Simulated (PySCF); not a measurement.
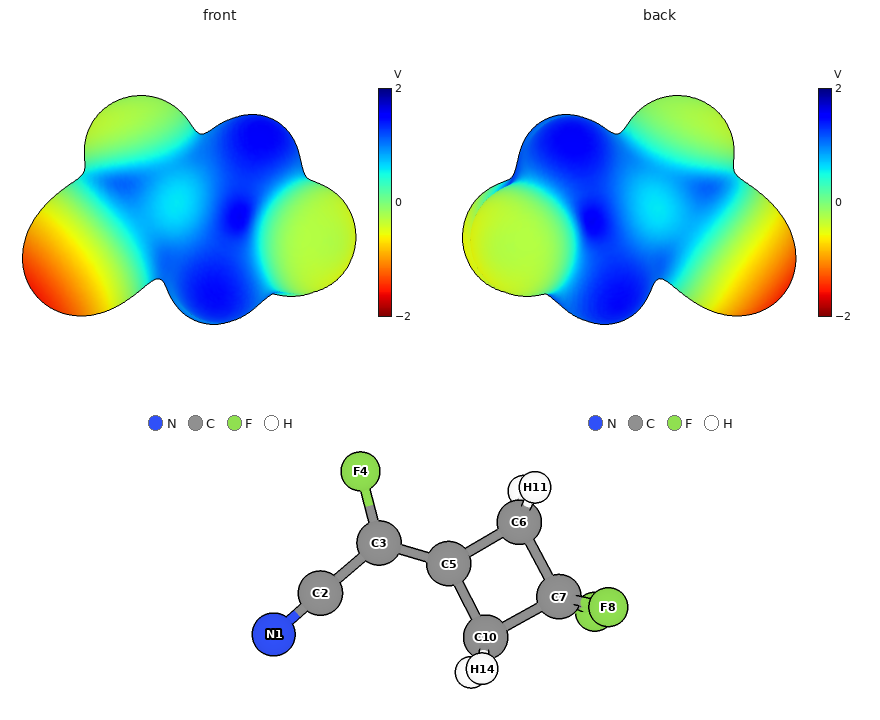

Figure. C6H4F3N (SMILES N#CC(F)=C1CC(F)(F)C1). The electrostatic potential painted on the density surface at 0.002 e/bohr³, seen from the front and from behind; red is negative and blue positive. The bare structure is drawn below in the same view.

Geometry: GFN2-xTB.

Theory: PySCF 2.14.0, PBE0/def2-SVPD, SCF density, gas phase.

```yaml
atoms:
  - { symbol: N, position_ang: [3.3600, -1.2831, -0.9791] }
  - { symbol: C, position_ang: [2.6297, -0.6771, -0.3385] }
  - { symbol: C, position_ang: [1.7079, 0.0637, 0.4416] }
  - { symbol: F, position_ang: [2.2347, 0.7629, 1.4685] }
  - { symbol: C, position_ang: [0.3995, 0.0896, 0.1997] }
  - { symbol: C, position_ang: [-0.7604, 0.7800, 0.8604] }
  - { symbol: C, position_ang: [-1.6726, 0.1258, -0.1891] }
  - { symbol: F, position_ang: [-2.3375, 0.9895, -0.9905] }
  - { symbol: F, position_ang: [-2.6123, -0.7105, 0.3090] }
  - { symbol: C, position_ang: [-0.4633, -0.5667, -0.8400] }
  - { symbol: H, position_ang: [-0.7412, 1.8683, 0.8156] }
  - { symbol: H, position_ang: [-0.9661, 0.4683, 1.8839] }
  - { symbol: H, position_ang: [-0.5032, -1.6542, -0.7965] }
  - { symbol: H, position_ang: [-0.2759, -0.2568, -1.8671] }
```

Which sites attract a positive test charge, and which a negative one?

Answer. A positive charge is drawn to the negative regions and a negative charge to the positive ones. The most negative region (about −1.5 V) lies over N1, the most positive (about +1.5 V) over the C and H atoms. N1 is a likely acceptor of a hydrogen bond.

What dipole moment does the calculation give?

Answer. Its dipole moment is 2.23 D.

The TDDFT PBE0/def2-SVPD run behind this (14 atoms in its input) needed 62 s (wall time) on one thread of Intel Xeon Platinum 8488C, with a peak memory of 0.95 GiB. The host was shared with other jobs.
